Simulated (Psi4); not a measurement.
**RbI (SMILES [Rb][I]): wB97X-V/def2-TZVPP (core potential)**

Aim: the vertical ionisation energy of RbI at wB97X-V/def2-TZVPP (core potential), from 2 runs. 

The calculation is run with Psi4 1.11.

2 further runs of the same task are left out: 2 set aside as unsound or not needed.

## Step 1: The structure to begin with

The species is RbI (2 atoms), meant as a singlet with charge 0. SMILES: `[Rb][I]`. The bond length is the measured one.

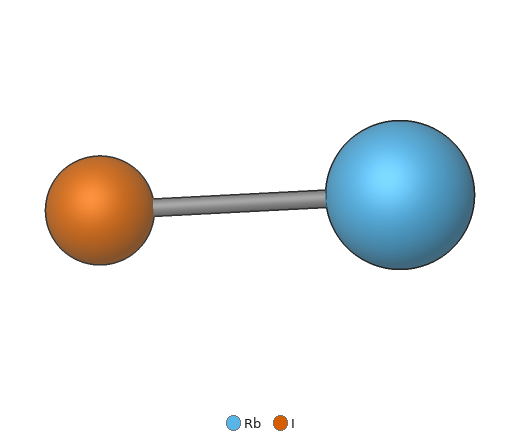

The structure, seen from a chosen angle (rubidium blue, iodine orange).

## Step 2: The energy at wB97X-V/def2-TZVPP (core potential)

The input, irb.xyz:

```xyz
2
IRb
Rb     0.000000     0.000000     0.000000
I      0.000000     0.000000     3.176879
```

The input, irb.py:

```python
import psi4

psi4.set_memory(1600000000)
psi4.set_num_threads(1)
psi4.core.set_output_file('output.dat', False)

with open('irb.xyz') as f:
    atoms = ''.join(f.readlines()[2:])
geom = psi4.geometry('0 1\n' + atoms + 'symmetry c1')

psi4.set_options({
    'basis': 'def2-TZVPP',
    'puream': True,
    'e_convergence': 1e-09,
    'd_convergence': 1e-08,
    'scf_type': 'pk',
    'dft_radial_points': 99,
    'dft_spherical_points': 590,
})

E, wfn = psi4.energy('WB97X-V', return_wfn=True)
print('E =', round(E, 9))
```

Started as:

```sh
$ python irb.py
```

output.dat:

```text
[...]
    !!!  WARNING: ECP capability is in beta. Please check occupations closely.  !!!
[...]
  Running in c1 symmetry.
[...]
  Nuclear repulsion =   37.478566983744109
[...]
  Multiplicity = 1
[...]
  Nalpha       = 17
  Nbeta        = 17
[...]
    Number of basis functions: 90
[...]
   @RKS iter   1:  -321.59157831867032   -3.17168e+00   8.95029e-03 DIIS/ADIIS
[...]
   @RKS iter  11:  -321.86944221920749   -6.36646e-12   2.95879e-09 DIIS
[...]
    Orbital Energies [Eh]
    ---------------------
    Doubly Occupied:
       1A     -6.832536     2A     -4.856450     3A     -4.855859
       4A     -4.855859     5A     -1.910654     6A     -1.910279
       7A     -1.910279     8A     -1.909637     9A     -1.909632
      10A     -1.420593    11A     -0.772746    12A     -0.770595
      13A     -0.770595    14A     -0.696459    15A     -0.286814
      16A     -0.277393    17A     -0.277393
[...]
  @RKS Final Energy:  -321.86944221920749
   => Energetics <=
    Nuclear Repulsion Energy =             37.4785669837441091
    One-Electron Energy =                -635.2350038923359534
    Two-Electron Energy =                 293.3543707403256349
    DFT Exchange-Correlation Energy =     -17.5978667708477694
    Empirical Dispersion Energy =           0.0000000000000000
    VV10 Nonlocal Energy =                  0.1304907199064275
    Total Energy =                       -321.8694422192074853
[...]
 Multipole Moments:
 ------------------------------------------------------------------------------------
     Multipole            Electronic (a.u.)      Nuclear  (a.u.)        Total (a.u.)
 ------------------------------------------------------------------------------------
 L = 1.  Multiply by 2.5417464519 to convert [e a0] to [Debye]
 Dipole X            :          0.0000000            0.0000000            0.0000000
 Dipole Y            :          0.0000000            0.0000000            0.0000000
 Dipole Z            :        -32.4568057           27.7943336           -4.6624721
 Magnitude           :                                                    4.6624721
[...]
```

The script printed:

```text
E = -321.869442219
```

Run time: 27 s. Hardware: 1 thread of Intel Xeon Platinum 8259CL at 2.50GHz (Skylake/Cascade Lake), shared host; peak memory 0.62 GiB.

## Step 3: The doublet cation

The input, irb.py:

```python
import psi4

psi4.set_memory(1600000000)
psi4.set_num_threads(1)
psi4.core.set_output_file('irb.out', False)

molecule = psi4.geometry("""
1 2
Rb     0.000000     0.000000     0.000000
I      0.000000     0.000000     3.176879
symmetry c1
no_reorient
no_com
""")

options = {'basis': 'def2-TZVPP', 'reference': 'uks', 'puream': True, 'e_convergence': 1e-09, 'd_convergence': 1e-08, 'scf_type': 'pk', 'dft_radial_points': 99, 'dft_spherical_points': 590, 'maxiter': 100}
psi4.set_options(options)

result = psi4.energy("WB97X-V")
print('E =', round(result, 9))
```

Started as:

```sh
$ python irb.py
```

irb.out:

```text
[...]
    !!!  WARNING: ECP capability is in beta. Please check occupations closely.  !!!
[...]
  Running in c1 symmetry.
[...]
  Nuclear repulsion =   37.478566983744109
[...]
  Multiplicity = 2
[...]
  Nalpha       = 17
  Nbeta        = 16
[...]
    Number of basis functions: 90
[...]
   @UKS iter   1:  -321.46705095330543   -3.04713e+00   6.81443e-03 ADIIS/DIIS
[...]
   @UKS iter  10:  -321.59114689893471   -6.48015e-12   4.66762e-09 DIIS
[...]
   @S^2 Observed:                7.525744893E-01
[...]
    Orbital Energies [Eh]
    ---------------------
    Alpha Occupied:
       1A     -7.132804     2A     -5.169420     3A     -5.149962
       4A     -5.149253     5A     -2.221303     6A     -2.216235
       7A     -2.215441     8A     -2.199772     9A     -2.199674
      10A     -1.584978    11A     -1.006001    12A     -0.933568
      13A     -0.932854    14A     -0.929932    15A     -0.585179
      16A     -0.553184    17A     -0.545397
    Alpha Virtual:
      18A     -0.129835    19A     -0.083424    20A     -0.080976
      21A     -0.078201    22A     -0.054491    23A     -0.054464
      24A     -0.048729    25A     -0.046066    26A     -0.045812
[...]
  @UKS Final Energy:  -321.59114689893471
   => Energetics <=
    Nuclear Repulsion Energy =             37.4785669837441091
    One-Electron Energy =                -626.4083730694179621
    Two-Electron Energy =                 284.7072533046609237
    DFT Exchange-Correlation Energy =     -17.4971992842388460
    Empirical Dispersion Energy =           0.0000000000000000
    VV10 Nonlocal Energy =                  0.1286051663169952
    Total Energy =                       -321.5911468989347100
[...]
 Multipole Moments:
 ------------------------------------------------------------------------------------
     Multipole            Electronic (a.u.)      Nuclear  (a.u.)        Total (a.u.)
 ------------------------------------------------------------------------------------
 L = 1.  Multiply by 2.5417464519 to convert [e a0] to [Debye]
 Dipole X            :          0.0000000            0.0000000            0.0000000
 Dipole Y            :         -0.0000000            0.0000000           -0.0000000
 Dipole Z            :       -149.3624373          150.0857811            0.7233437
 Magnitude           :                                                    0.7233437
[...]
```

Standard output:

```text
E = -321.591146899
```

Run time: 27 s. Hardware: 1 thread of Intel Xeon Platinum 8259CL at 2.50GHz (Skylake/Cascade Lake), shared host; peak memory 0.62 GiB.

## Step 4: Results

Level: wB97X-V/def2-TZVPP (core potential).

```
                                          quantity          value
                         singlet RbI: total energy  -321.86944 Eh
                        singlet RbI: dipole moment        11.85 D
                          singlet RbI: HOMO energy       -7.55 eV
                          singlet RbI: LUMO energy       -0.41 eV
                        singlet RbI: HOMO–LUMO gap        7.13 eV
                      doublet cation: total energy  -321.59115 Eh
doublet cation: HOMO energy (highest over α and β)      -14.55 eV
 doublet cation: LUMO energy (lowest over α and β)       -7.70 eV
                              doublet cation: ⟨S²⟩          0.753
vertical ionisation energy (to the doublet cation)       7.573 eV
```

**Reading.** Removing an electron at fixed nuclei costs 7.57 eV (731 kJ/mol). −ε(HOMO) before ionisation, 7.55 eV, is 0.02 eV below this ionisation energy.
